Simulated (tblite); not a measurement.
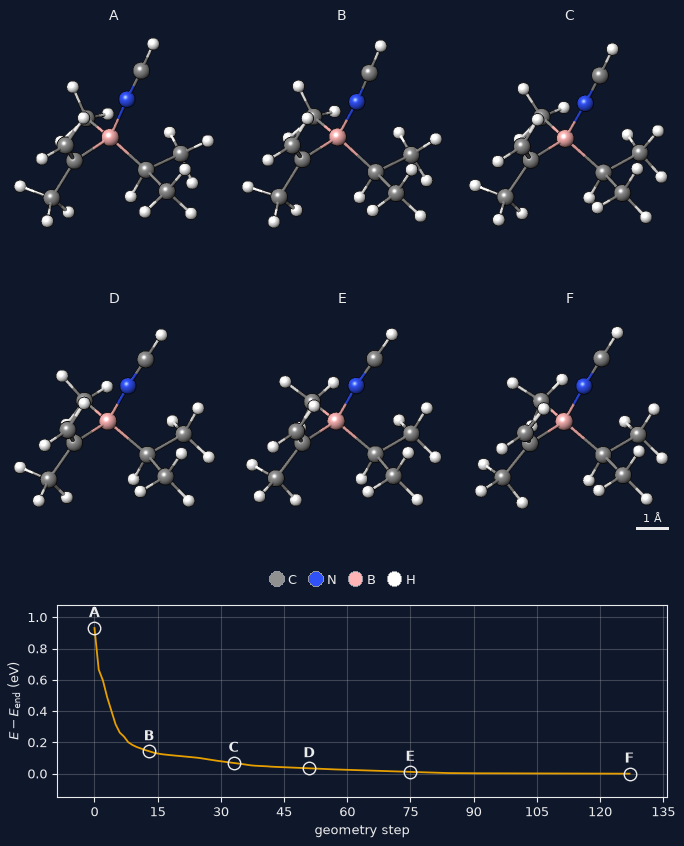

Frames of a relaxation of C8H16BN, marked on the history of the run. The picture is a ball-and-stick view, seen at a tilt.

Theory: GFN2-xTB geometry optimisation, gas phase in tblite 0.8.0. 

Question: Describe the path.

Answer: The atom that moves furthest after the best rigid fit is an H atom (0.81 Å). Largest moves by element: H 0.81 Å, C 0.28 Å, N 0.16 Å, B 0.08 Å. Among the contacts that change: B–C 1.557 → 1.665 Å, B–N 1.507 → 1.447 Å, C–C 1.488 → 1.528 Å, B–C 1.602 → 1.641 Å. Among the angles between lasting bonds that change: B–C–C 117.7° → 125.0°, C–C–H 104.0° → 110.6°, C–B–C 105.9° → 112.2°. Groups turn about C–C by about 40°, B–C by about 40°, C–C by about 25°. After 127 geometry steps the energy has fallen by 0.931 eV. Cost: 1 s on 1 thread of Arm Neoverse V2 (shared host). From step 0 to 13: an H atom moves most (0.27 Å), energy −0.788 eV. From step 13 to 33: an H atom moves most (0.32 Å), energy −0.074 eV. From step 33 to 51: an H atom moves most (0.26 Å), energy −0.035 eV. From step 51 to 75: an H atom moves most (0.27 Å), energy −0.023 eV. From step 75 to 127: an H atom moves most (0.26 Å), energy −0.011 eV.

| step | E − E(0), eV |
| --- | --- |
| 0 | 0.0000 |
| 1 | -0.2654 |
| 2 | -0.3350 |
| 3 | -0.4413 |
| 4 | -0.5289 |
| 5 | -0.6149 |
| 6 | -0.6685 |
| 7 | -0.6939 |
| 8 | -0.7296 |
| 9 | -0.7473 |
| 10 | -0.7602 |
| 16 | -0.8066 |
| 22 | -0.8227 |
| 28 | -0.8440 |
| 35 | -0.8692 |
| 41 | -0.8841 |
| 47 | -0.8922 |
| 53 | -0.8997 |
| 59 | -0.9054 |
| 65 | -0.9103 |
| 72 | -0.9169 |
| 78 | -0.9223 |
| 84 | -0.9271 |
| 90 | -0.9285 |
| 96 | -0.9288 |
| 102 | -0.9293 |
| 109 | -0.9297 |
| 115 | -0.9303 |
| 121 | -0.9307 |
| 127 | -0.9310 |
